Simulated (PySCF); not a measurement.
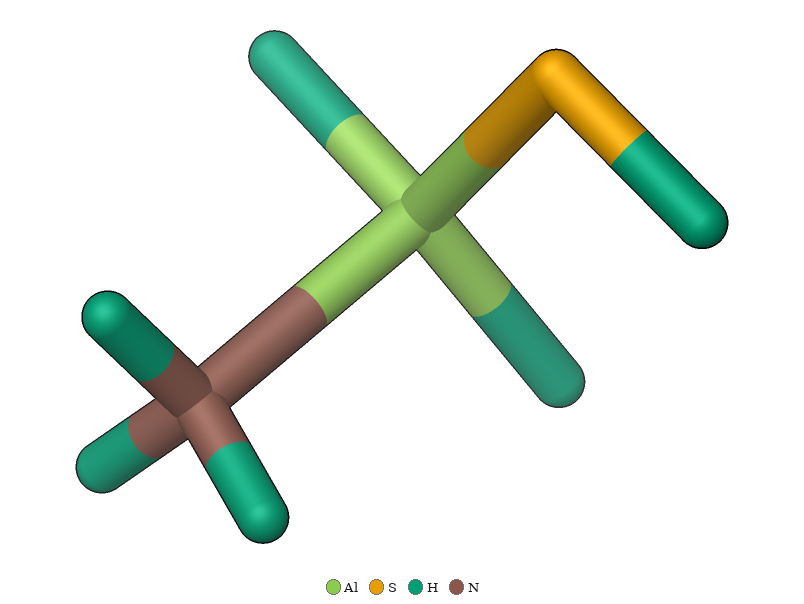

Computed geometry: PBE0-D4/def2-TZVP optimisation. No frequency run is at hand to confirm it as a minimum.

Identify the structure.

Formula AlH₆NS. Coordination: 1 Al tetrahedral; 1 S bent; 1 N tetrahedral.

Cost: the PBE0-D4/def2-TZVP run behind this (9 atoms in its input) took 5.6 min of wall time on 4 threads of Arm Neoverse V1. The host was shared with other jobs.
